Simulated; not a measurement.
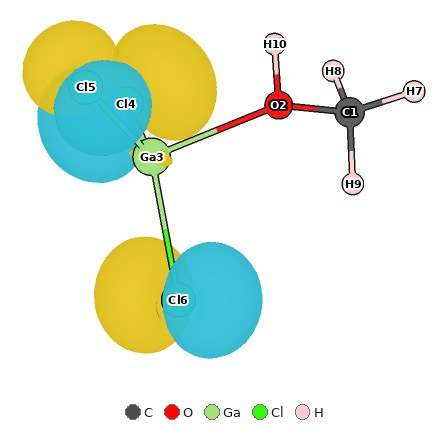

Figure. CH4Cl3GaO (SMILES C[OH+][Ga-]([Cl])([Cl])[Cl]). The HOMO−1 at ±0.15 Å⁻³ᐟ² (yellow and cyan are the two phases), seen at a tilt.

Geometry: PBE0-D4/def2-TZVP.

All numbers below come from an electronic-structure code, RKS PBE0-D4/def2-TZVPP.

The calculation's input:

```
crystal:
  periodic: [false, false, false]
  atoms:
    - {symbol: C, position_ang: [0.375314, -1.177686, 0.790683]}
    - {symbol: O, position_ang: [0.762459, -0.023629, 0.024995]}
    - {symbol: Ga, position_ang: [-0.640438, 1.284561, -0.674759]}
    - {symbol: Cl, position_ang: [-2.068427, -0.083427, -1.522194]}
    - {symbol: Cl, position_ang: [0.662863, 2.284021, -2.057721]}
    - {symbol: Cl, position_ang: [-1.219195, 2.253243, 1.142591]}
    - {symbol: H, position_ang: [1.268237, -1.642568, 1.207327]}
    - {symbol: H, position_ang: [-0.184086, -1.878967, 0.171092]}
    - {symbol: H, position_ang: [-0.256840, -0.809244, 1.595648]}
    - {symbol: H, position_ang: [1.383315, -0.257404, -0.674861]}
basis:
  gaussian: {orbitals: def2-TZVPP}
hamiltonian: {xc: pbe0, dispersion: d4}
output: {orbitals: {seedname: orbitals}}
```

Launched as:

```sh
dft run in.yaml --threads 4 --pin off --events-out ev --progress --plain --max-ram 11315MiB
```

> Describe this orbital and give its energy.

By Hirshfeld shares it lies mainly on Cl4 (about 40 %), Cl6 (about 30 %) and Cl5 (about 20 %); largely a combination of lone pairs on Cl4, Cl6 and Cl5. Its energy is −8.94 eV.

The PBE0-D4/def2-TZVPP single point behind this (10 atoms in its input) took 7 s of wall time on 4 threads of Arm Neoverse V1. The host was shared, and the program was a development build.
